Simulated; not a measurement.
## Molecular dynamics of C₂H₅ClSi (part 1 of 3)

System: C₂H₅ClSi.
Method: RKS PBE0-D4/6-31G*.

It belongs to a series of runs on one base structure; here: dynamics from the highest image of the converged band. Figures and captions count atoms from 1; the log counts them from 0 in places.

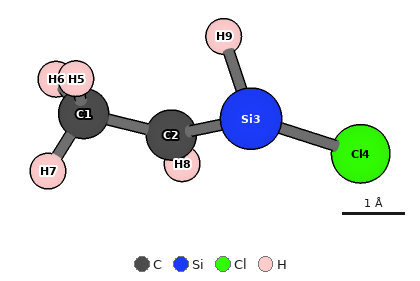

Figure 1. The input geometry (ball-and-stick view, seen at a tilt; atoms are numbered from 1 in the order of the input).

Summary:

- outcome: finished
- mean temperature over the second half: 1053 K
- trajectory: 200 steps, 100 fs
- ensemble: nve
- temperature in the input: 300.0 K
- time step: 0.5 fs
- potential energy (last step): −22544.0998 eV
- mean-field energy (last step): −22543.9347 eV
- largest force (length of the vector) (last step): 5.915 eV/Å
- hardware: 1 thread of Intel Xeon (Granite Rapids), 64 GiB of memory available, shared host
- wall time: 6.4 min
- peak memory: 0.17 GiB

So short a trajectory is not equilibrated.

Input file:
```yaml
crystal:
  periodic: [false, false, false]
  atoms:
    - { symbol: C, position_ang: [-0.292094, 1.223098, -0.073886] }
    - { symbol: C, position_ang: [-0.335563, -0.256499, 0.060619] }
    - { symbol: Si, position_ang: [1.074537, -1.190083, 0.7122] }
    - { symbol: Cl, position_ang: [0.453732, -3.204908, 0.550865] }
    - { symbol: H, position_ang: [0.709634, 1.632627, 0.1006] }
    - { symbol: H, position_ang: [-0.659936, 1.554907, -1.052603] }
    - { symbol: H, position_ang: [-0.968088, 1.663807, 0.673955] }
    - { symbol: H, position_ang: [-1.295084, -0.707614, -0.21834] }
    - { symbol: H, position_ang: [1.31285, -0.715333, -0.75341] }
basis:
  gaussian: { orbitals: "6-31G*" }
hamiltonian:
  xc: pbe0
  dispersion: d4
md:
  timestep: 0.5
  n_steps: 200
  ensemble: nve
  temperature: 300.0
  initial_velocities: maxwell_boltzmann
  seed: 7929
```

Launched with:
```bash
dft run input.yaml --threads 1 --pin off --max-ram 2048MiB --backend cpu --events-out ev --progress --plain --runs-dir out
```

Log:
```
Engine: dft, x86_64-unknown-linux-gnu
Functional definition: PBE0
  parameter a = 0.25
  parameter kappa = 0.804
  parameter beta = 0.06672455060314922
  exchange = (1 - a)*pbe_x(kappa = kappa, mu = beta*pi^2/3) + a*exact_x
  correlation = pbe_c(beta = beta)
861 factors; integrals over basis functions are off by at most 6.1e-4 eV
mean field evaluation 1: about -22538.3209 eV, gradient 4.3e1 eV
mean field evaluation 2: about -22531.3062 eV, gradient 6.2e1 eV
mean field evaluation 4: about -22543.2486 eV, gradient 5.2e0 eV
mean field evaluation 8: about -22543.3379 eV, gradient 8.0e-2 eV
mean field evaluation 16: about -22543.3379 eV, gradient 8.5e-5 eV
mean field -22543.33791320 eV, -828.4523878868 hartree, gradient 8.5e-5 eV, S^2 0.000000; 0 other end points of the search recorded, 0 dependent functions left out
the calculation of the forces begins
reference -22543.33793477 eV, -828.4523886795 hartree; 24, 24 occupied and 54, 54 virtual orbitals, 861 factors
md step     0: t =     0.00 fs  T =   300.0 K  F+E_penalty+E_count = -22543.50875153 eV  E_kin = 0.271446 eV  conserved = -22543.23730553 eV  (26 SCF iters)
these checks for a lower state are left out or cut short: starts, cluster_reference, orbital_swaps, neighbouring_geometries, increment
861 factors; integrals over basis functions are off by at most 6.1e-4 eV
mean field -22543.33268502 eV, -828.4521957548 hartree, gradient 1.0e-5 eV, S^2 0.000000; 0 other end points of the search recorded, 0 dependent functions left out
the calculation of the forces begins
reference -22543.33270660 eV, -828.4521965478 hartree; 24, 24 occupied and 54, 54 virtual orbitals, 861 factors
md step     1: t =     0.50 fs  T =   294.4 K  F+E_penalty+E_count = -22543.50354110 eV  E_kin = 0.266379 eV  conserved = -22543.23716213 eV  (31 SCF iters)
[... from here on the SCF iterations and repeated set-up lines of each step are left out, up to the last step ...]
md step     2: t =     1.00 fs  T =   279.4 K  F+E_penalty+E_count = -22543.48966925 eV  E_kin = 0.252775 eV  conserved = -22543.23689385 eV  (31 SCF iters)
md step     3: t =     1.50 fs  T =   259.3 K  F+E_penalty+E_count = -22543.47118012 eV  E_kin = 0.234595 eV  conserved = -22543.23658474 eV  (31 SCF iters)
md step     4: t =     2.00 fs  T =   239.3 K  F+E_penalty+E_count = -22543.45285009 eV  E_kin = 0.216543 eV  conserved = -22543.23630749 eV  (26 SCF iters)
md step     5: t =     2.50 fs  T =   224.3 K  F+E_penalty+E_count = -22543.43902092 eV  E_kin = 0.202908 eV  conserved = -22543.23611255 eV  (26 SCF iters)
md step     6: t =     3.00 fs  T =   217.4 K  F+E_penalty+E_count = -22543.43276998 eV  E_kin = 0.196745 eV  conserved = -22543.23602512 eV  (26 SCF iters)
md step     7: t =     3.50 fs  T =   220.4 K  F+E_penalty+E_count = -22543.43548175 eV  E_kin = 0.199434 eV  conserved = -22543.23604734 eV  (26 SCF iters)
md step     8: t =     4.00 fs  T =   232.8 K  F+E_penalty+E_count = -22543.44680944 eV  E_kin = 0.210651 eV  conserved = -22543.23615880 eV  (25 SCF iters)
md step     9: t =     4.50 fs  T =   252.7 K  F+E_penalty+E_count = -22543.46500696 eV  E_kin = 0.228688 eV  conserved = -22543.23631864 eV  (25 SCF iters)
md step    10: t =     5.00 fs  T =   277.6 K  F+E_penalty+E_count = -22543.48760204 eV  E_kin = 0.251135 eV  conserved = -22543.23646695 eV  (30 SCF iters)
md step    11: t =     5.50 fs  T =   304.8 K  F+E_penalty+E_count = -22543.51236101 eV  E_kin = 0.275828 eV  conserved = -22543.23653309 eV  (30 SCF iters)
md step    12: t =     6.00 fs  T =   333.7 K  F+E_penalty+E_count = -22543.53840153 eV  E_kin = 0.301948 eV  conserved = -22543.23645370 eV  (30 SCF iters)
md step    13: t =     6.50 fs  T =   365.8 K  F+E_penalty+E_count = -22543.56715699 eV  E_kin = 0.330956 eV  conserved = -22543.23620068 eV  (30 SCF iters, 3 dispersion substeps)
md step    14: t =     7.00 fs  T =   405.5 K  F+E_penalty+E_count = -22543.60274905 eV  E_kin = 0.366935 eV  conserved = -22543.23581380 eV  (30 SCF iters, 3 dispersion substeps)
md step    15: t =     7.50 fs  T =   459.7 K  F+E_penalty+E_count = -22543.65133934 eV  E_kin = 0.415934 eV  conserved = -22543.23540572 eV  (30 SCF iters, 3 dispersion substeps)
md step    16: t =     8.00 fs  T =   535.2 K  F+E_penalty+E_count = -22543.71939674 eV  E_kin = 0.484268 eV  conserved = -22543.23512893 eV  (29 SCF iters, 3 dispersion substeps)
md step    17: t =     8.50 fs  T =   636.9 K  F+E_penalty+E_count = -22543.81141374 eV  E_kin = 0.576305 eV  conserved = -22543.23510837 eV  (29 SCF iters, 3 dispersion substeps)
md step    18: t =     9.00 fs  T =   765.5 K  F+E_penalty+E_count = -22543.92801814 eV  E_kin = 0.692623 eV  conserved = -22543.23539497 eV  (28 SCF iters, 3 dispersion substeps)
md step    19: t =     9.50 fs  T =   916.2 K  F+E_penalty+E_count = -22544.06500571 eV  E_kin = 0.829011 eV  conserved = -22543.23599427 eV  (29 SCF iters, 3 dispersion substeps)
md step    20: t =    10.00 fs  T =  1078.7 K  F+E_penalty+E_count = -22544.21289318 eV  E_kin = 0.976009 eV  conserved = -22543.23688386 eV  (29 SCF iters, 3 dispersion substeps)
md step    21: t =    10.50 fs  T =  1240.7 K  F+E_penalty+E_count = -22544.36076294 eV  E_kin = 1.122624 eV  conserved = -22543.23813858 eV  (30 SCF iters, 3 dispersion substeps)
md step    22: t =    11.00 fs  T =  1385.9 K  F+E_penalty+E_count = -22544.49402111 eV  E_kin = 1.253986 eV  conserved = -22543.24003539 eV  (29 SCF iters, 3 dispersion substeps)
md step    23: t =    11.50 fs  T =  1486.3 K  F+E_penalty+E_count = -22544.58739582 eV  E_kin = 1.344827 eV  conserved = -22543.24256835 eV  (29 SCF iters, 3 dispersion substeps)
md step    24: t =    12.00 fs  T =  1507.7 K  F+E_penalty+E_count = -22544.60931863 eV  E_kin = 1.364185 eV  conserved = -22543.24513386 eV  (29 SCF iters, 3 dispersion substeps)
md step    25: t =    12.50 fs  T =  1421.7 K  F+E_penalty+E_count = -22544.53222792 eV  E_kin = 1.286376 eV  conserved = -22543.24585164 eV  (29 SCF iters, 3 dispersion substeps)
md step    26: t =    13.00 fs  T =  1234.9 K  F+E_penalty+E_count = -22544.35950501 eV  E_kin = 1.117402 eV  conserved = -22543.24210345 eV  (29 SCF iters, 3 dispersion substeps)
md step    27: t =    13.50 fs  T =  1021.3 K  F+E_penalty+E_count = -22544.15826441 eV  E_kin = 0.924081 eV  conserved = -22543.23418367 eV  (29 SCF iters, 3 dispersion substeps)
md step    28: t =    14.00 fs  T =   904.3 K  F+E_penalty+E_count = -22544.04694972 eV  E_kin = 0.818207 eV  conserved = -22543.22874231 eV  (29 SCF iters, 3 dispersion substeps)
md step    29: t =    14.50 fs  T =   961.7 K  F+E_penalty+E_count = -22544.10210840 eV  E_kin = 0.870146 eV  conserved = -22543.23196220 eV  (29 SCF iters, 3 dispersion substeps)
md step    30: t =    15.00 fs  T =  1147.7 K  F+E_penalty+E_count = -22544.27845459 eV  E_kin = 1.038501 eV  conserved = -22543.23995407 eV  (29 SCF iters, 3 dispersion substeps)
md step    31: t =    15.50 fs  T =  1341.5 K  F+E_penalty+E_count = -22544.45888805 eV  E_kin = 1.213813 eV  conserved = -22543.24507461 eV  (29 SCF iters, 3 dispersion substeps)
md step    32: t =    16.00 fs  T =  1451.6 K  F+E_penalty+E_count = -22544.55886049 eV  E_kin = 1.313467 eV  conserved = -22543.24539366 eV  (30 SCF iters, 3 dispersion substeps)
md step    33: t =    16.50 fs  T =  1456.7 K  F+E_penalty+E_count = -22544.56123632 eV  E_kin = 1.318080 eV  conserved = -22543.24315677 eV  (29 SCF iters, 3 dispersion substeps)
md step    34: t =    17.00 fs  T =  1381.1 K  F+E_penalty+E_count = -22544.49012892 eV  E_kin = 1.249602 eV  conserved = -22543.24052721 eV  (29 SCF iters, 3 dispersion substeps)
md step    35: t =    17.50 fs  T =  1261.8 K  F+E_penalty+E_count = -22544.38009614 eV  E_kin = 1.141689 eV  conserved = -22543.23840699 eV  (29 SCF iters, 3 dispersion substeps)
md step    36: t =    18.00 fs  T =  1132.2 K  F+E_penalty+E_count = -22544.26135902 eV  E_kin = 1.024406 eV  conserved = -22543.23695320 eV  (29 SCF iters, 3 dispersion substeps)
md step    37: t =    18.50 fs  T =  1016.3 K  F+E_penalty+E_count = -22544.15570943 eV  E_kin = 0.919601 eV  conserved = -22543.23610880 eV  (29 SCF iters, 3 dispersion substeps)
md step    38: t =    19.00 fs  T =   927.9 K  F+E_penalty+E_count = -22544.07536520 eV  E_kin = 0.839622 eV  conserved = -22543.23574308 eV  (27 SCF iters, 3 dispersion substeps)
md step    39: t =    19.50 fs  T =   872.1 K  F+E_penalty+E_count = -22544.02482876 eV  E_kin = 0.789127 eV  conserved = -22543.23570136 eV  (30 SCF iters, 3 dispersion substeps)
md step    40: t =    20.00 fs  T =   849.5 K  F+E_penalty+E_count = -22544.00448941 eV  E_kin = 0.768659 eV  conserved = -22543.23583018 eV  (29 SCF iters, 3 dispersion substeps)
md step    41: t =    20.50 fs  T =   858.7 K  F+E_penalty+E_count = -22544.01291781 eV  E_kin = 0.776924 eV  conserved = -22543.23599369 eV  (29 SCF iters, 3 dispersion substeps)
md step    42: t =    21.00 fs  T =   897.6 K  F+E_penalty+E_count = -22544.04820960 eV  E_kin = 0.812123 eV  conserved = -22543.23608645 eV  (29 SCF iters, 3 dispersion substeps)
md step    43: t =    21.50 fs  T =   965.0 K  F+E_penalty+E_count = -22544.10921140 eV  E_kin = 0.873131 eV  conserved = -22543.23608050 eV  (30 SCF iters, 3 dispersion substeps)
md step    44: t =    22.00 fs  T =  1061.2 K  F+E_penalty+E_count = -22544.19619330 eV  E_kin = 0.960158 eV  conserved = -22543.23603513 eV  (29 SCF iters, 3 dispersion substeps)
md step    45: t =    22.50 fs  T =  1187.5 K  F+E_penalty+E_count = -22544.31061612 eV  E_kin = 1.074478 eV  conserved = -22543.23613766 eV  (29 SCF iters, 3 dispersion substeps)
md step    46: t =    23.00 fs  T =  1343.6 K  F+E_penalty+E_count = -22544.45245893 eV  E_kin = 1.215743 eV  conserved = -22543.23671584 eV  (29 SCF iters, 3 dispersion substeps)
md step    47: t =    23.50 fs  T =  1520.9 K  F+E_penalty+E_count = -22544.61442218 eV  E_kin = 1.376167 eV  conserved = -22543.23825500 eV  (30 SCF iters, 3 dispersion substeps)
md step    48: t =    24.00 fs  T =  1694.3 K  F+E_penalty+E_count = -22544.77429498 eV  E_kin = 1.532999 eV  conserved = -22543.24129573 eV  (30 SCF iters, 3 dispersion substeps)
md step    49: t =    24.50 fs  T =  1816.1 K  F+E_penalty+E_count = -22544.88935177 eV  E_kin = 1.643222 eV  conserved = -22543.24612981 eV  (30 SCF iters, 3 dispersion substeps)
md step    50: t =    25.00 fs  T =  1817.1 K  F+E_penalty+E_count = -22544.89584798 eV  E_kin = 1.644160 eV  conserved = -22543.25168769 eV  (30 SCF iters, 3 dispersion substeps)
md step    51: t =    25.50 fs  T =  1632.1 K  F+E_penalty+E_count = -22544.73031607 eV  E_kin = 1.476760 eV  conserved = -22543.25355607 eV  (30 SCF iters, 3 dispersion substeps)
md step    52: t =    26.00 fs  T =  1273.6 K  F+E_penalty+E_count = -22544.39730056 eV  E_kin = 1.152420 eV  conserved = -22543.24488086 eV  (30 SCF iters, 3 dispersion substeps)
md step    53: t =    26.50 fs  T =   914.0 K  F+E_penalty+E_count = -22544.05496999 eV  E_kin = 0.827021 eV  conserved = -22543.22794874 eV  (30 SCF iters, 3 dispersion substeps)
md step    54: t =    27.00 fs  T =   810.6 K  F+E_penalty+E_count = -22543.95601657 eV  E_kin = 0.733405 eV  conserved = -22543.22261134 eV  (30 SCF iters, 3 dispersion substeps)
md step    55: t =    27.50 fs  T =  1036.1 K  F+E_penalty+E_count = -22544.17458037 eV  E_kin = 0.937479 eV  conserved = -22543.23710093 eV  (30 SCF iters, 3 dispersion substeps)
md step    56: t =    28.00 fs  T =  1382.1 K  F+E_penalty+E_count = -22544.50253045 eV  E_kin = 1.250524 eV  conserved = -22543.25200682 eV  (30 SCF iters, 3 dispersion substeps)
md step    57: t =    28.50 fs  T =  1600.2 K  F+E_penalty+E_count = -22544.70271671 eV  E_kin = 1.447900 eV  conserved = -22543.25481662 eV  (27 SCF iters, 3 dispersion substeps)
md step    58: t =    29.00 fs  T =  1603.0 K  F+E_penalty+E_count = -22544.70021758 eV  E_kin = 1.450395 eV  conserved = -22543.24982307 eV  (30 SCF iters, 3 dispersion substeps)
md step    59: t =    29.50 fs  T =  1437.7 K  F+E_penalty+E_count = -22544.54438972 eV  E_kin = 1.300836 eV  conserved = -22543.24355401 eV  (29 SCF iters, 3 dispersion substeps)
md step    60: t =    30.00 fs  T =  1191.3 K  F+E_penalty+E_count = -22544.31683313 eV  E_kin = 1.077948 eV  conserved = -22543.23888551 eV  (30 SCF iters, 3 dispersion substeps)
md step    61: t =    30.50 fs  T =   936.3 K  F+E_penalty+E_count = -22544.08340439 eV  E_kin = 0.847151 eV  conserved = -22543.23625327 eV  (30 SCF iters, 3 dispersion substeps)
md step    62: t =    31.00 fs  T =   715.8 K  F+E_penalty+E_count = -22543.88292672 eV  E_kin = 0.647713 eV  conserved = -22543.23521340 eV  (30 SCF iters, 3 dispersion substeps)
md step    63: t =    31.50 fs  T =   547.6 K  F+E_penalty+E_count = -22543.73050591 eV  E_kin = 0.495440 eV  conserved = -22543.23506633 eV  (30 SCF iters, 3 dispersion substeps)
md step    64: t =    32.00 fs  T =   433.4 K  F+E_penalty+E_count = -22543.62738981 eV  E_kin = 0.392169 eV  conserved = -22543.23522083 eV  (30 SCF iters, 3 dispersion substeps)
md step    65: t =    32.50 fs  T =   370.6 K  F+E_penalty+E_count = -22543.57062118 eV  E_kin = 0.335296 eV  conserved = -22543.23532508 eV  (30 SCF iters, 3 dispersion substeps)
md step    66: t =    33.00 fs  T =   356.9 K  F+E_penalty+E_count = -22543.55818148 eV  E_kin = 0.322904 eV  conserved = -22543.23527746 eV  (30 SCF iters, 3 dispersion substeps)
md step    67: t =    33.50 fs  T =   392.6 K  F+E_penalty+E_count = -22543.59042490 eV  E_kin = 0.355275 eV  conserved = -22543.23514949 eV  (30 SCF iters, 3 dispersion substeps)
md step    68: t =    34.00 fs  T =   479.6 K  F+E_penalty+E_count = -22543.66903168 eV  E_kin = 0.433930 eV  conserved = -22543.23510185 eV  (30 SCF iters, 3 dispersion substeps)
md step    69: t =    34.50 fs  T =   618.2 K  F+E_penalty+E_count = -22543.79476343 eV  E_kin = 0.559390 eV  conserved = -22543.23537355 eV  (31 SCF iters, 3 dispersion substeps)
md step    70: t =    35.00 fs  T =   804.1 K  F+E_penalty+E_count = -22543.96386496 eV  E_kin = 0.727603 eV  conserved = -22543.23626241 eV  (31 SCF iters, 3 dispersion substeps)
md step    71: t =    35.50 fs  T =  1022.8 K  F+E_penalty+E_count = -22544.16366739 eV  E_kin = 0.925482 eV  conserved = -22543.23818582 eV  (30 SCF iters, 3 dispersion substeps)
md step    72: t =    36.00 fs  T =  1242.6 K  F+E_penalty+E_count = -22544.36593337 eV  E_kin = 1.124343 eV  conserved = -22543.24159044 eV  (30 SCF iters, 3 dispersion substeps)
md step    73: t =    36.50 fs  T =  1409.3 K  F+E_penalty+E_count = -22544.52172104 eV  E_kin = 1.275169 eV  conserved = -22543.24655246 eV  (30 SCF iters, 3 dispersion substeps)
md step    74: t =    37.00 fs  T =  1450.1 K  F+E_penalty+E_count = -22544.56383347 eV  E_kin = 1.312061 eV  conserved = -22543.25177264 eV  (29 SCF iters, 3 dispersion substeps)
md step    75: t =    37.50 fs  T =  1301.3 K  F+E_penalty+E_count = -22544.43054711 eV  E_kin = 1.177484 eV  conserved = -22543.25306340 eV  (28 SCF iters, 3 dispersion substeps)
md step    76: t =    38.00 fs  T =   976.7 K  F+E_penalty+E_count = -22544.12854505 eV  E_kin = 0.883763 eV  conserved = -22543.24478169 eV  (30 SCF iters, 3 dispersion substeps)
md step    77: t =    38.50 fs  T =   633.3 K  F+E_penalty+E_count = -22543.80274695 eV  E_kin = 0.573061 eV  conserved = -22543.22968642 eV  (27 SCF iters, 3 dispersion substeps)
md step    78: t =    39.00 fs  T =   500.9 K  F+E_penalty+E_count = -22543.67752651 eV  E_kin = 0.453190 eV  conserved = -22543.22433659 eV  (28 SCF iters, 3 dispersion substeps)
md step    79: t =    39.50 fs  T =   656.6 K  F+E_penalty+E_count = -22543.82952449 eV  E_kin = 0.594127 eV  conserved = -22543.23539733 eV  (26 SCF iters, 3 dispersion substeps)
md step    80: t =    40.00 fs  T =   943.4 K  F+E_penalty+E_count = -22544.10124110 eV  E_kin = 0.853566 eV  conserved = -22543.24767489 eV  (30 SCF iters, 3 dispersion substeps)
md step    81: t =    40.50 fs  T =  1158.1 K  F+E_penalty+E_count = -22544.29852156 eV  E_kin = 1.047841 eV  conserved = -22543.25068022 eV  (29 SCF iters, 3 dispersion substeps)
md step    82: t =    41.00 fs  T =  1217.6 K  F+E_penalty+E_count = -22544.34901980 eV  E_kin = 1.101690 eV  conserved = -22543.24733021 eV  (29 SCF iters, 3 dispersion substeps)
md step    83: t =    41.50 fs  T =  1146.1 K  F+E_penalty+E_count = -22544.27986358 eV  E_kin = 1.037031 eV  conserved = -22543.24283235 eV  (29 SCF iters, 3 dispersion substeps)
md step    84: t =    42.00 fs  T =  1001.9 K  F+E_penalty+E_count = -22544.14597645 eV  E_kin = 0.906499 eV  conserved = -22543.23947706 eV  (28 SCF iters, 3 dispersion substeps)
md step    85: t =    42.50 fs  T =   834.5 K  F+E_penalty+E_count = -22543.99251999 eV  E_kin = 0.755044 eV  conserved = -22543.23747627 eV  (28 SCF iters, 3 dispersion substeps)
md step    86: t =    43.00 fs  T =   675.9 K  F+E_penalty+E_count = -22543.84801880 eV  E_kin = 0.611612 eV  conserved = -22543.23640707 eV  (29 SCF iters, 3 dispersion substeps)
md step    87: t =    43.50 fs  T =   543.8 K  F+E_penalty+E_count = -22543.72791112 eV  E_kin = 0.492078 eV  conserved = -22543.23583293 eV  (30 SCF iters, 3 dispersion substeps)
md step    88: t =    44.00 fs  T =   446.8 K  F+E_penalty+E_count = -22543.63972086 eV  E_kin = 0.404265 eV  conserved = -22543.23545594 eV  (29 SCF iters, 3 dispersion substeps)
md step    89: t =    44.50 fs  T =   390.3 K  F+E_penalty+E_count = -22543.58833077 eV  E_kin = 0.353172 eV  conserved = -22543.23515872 eV  (30 SCF iters, 3 dispersion substeps)
md step    90: t =    45.00 fs  T =   379.3 K  F+E_penalty+E_count = -22543.57813591 eV  E_kin = 0.343204 eV  conserved = -22543.23493151 eV  (30 SCF iters, 3 dispersion substeps)
md step    91: t =    45.50 fs  T =   417.7 K  F+E_penalty+E_count = -22543.61275981 eV  E_kin = 0.377953 eV  conserved = -22543.23480711 eV  (25 SCF iters, 3 dispersion substeps)
md step    92: t =    46.00 fs  T =   507.6 K  F+E_penalty+E_count = -22543.69411725 eV  E_kin = 0.459291 eV  conserved = -22543.23482579 eV  (29 SCF iters, 3 dispersion substeps)
md step    93: t =    46.50 fs  T =   648.6 K  F+E_penalty+E_count = -22543.82193109 eV  E_kin = 0.586884 eV  conserved = -22543.23504679 eV  (30 SCF iters, 3 dispersion substeps)
md step    94: t =    47.00 fs  T =   837.4 K  F+E_penalty+E_count = -22543.99332298 eV  E_kin = 0.757726 eV  conserved = -22543.23559658 eV  (30 SCF iters, 3 dispersion substeps)
md step    95: t =    47.50 fs  T =  1065.8 K  F+E_penalty+E_count = -22544.20105518 eV  E_kin = 0.964337 eV  conserved = -22543.23671821 eV  (27 SCF iters, 3 dispersion substeps)
md step    96: t =    48.00 fs  T =  1315.3 K  F+E_penalty+E_count = -22544.42889124 eV  E_kin = 1.190118 eV  conserved = -22543.23877304 eV  (30 SCF iters, 3 dispersion substeps)
md step    97: t =    48.50 fs  T =  1552.1 K  F+E_penalty+E_count = -22544.64639845 eV  E_kin = 1.404328 eV  conserved = -22543.24207020 eV  (29 SCF iters, 3 dispersion substeps)
md step    98: t =    49.00 fs  T =  1724.4 K  F+E_penalty+E_count = -22544.80674153 eV  E_kin = 1.560245 eV  conserved = -22543.24649680 eV  (30 SCF iters, 3 dispersion substeps)
md step    99: t =    49.50 fs  T =  1769.1 K  F+E_penalty+E_count = -22544.85115077 eV  E_kin = 1.600689 eV  conserved = -22543.25046195 eV  (29 SCF iters, 3 dispersion substeps)
```
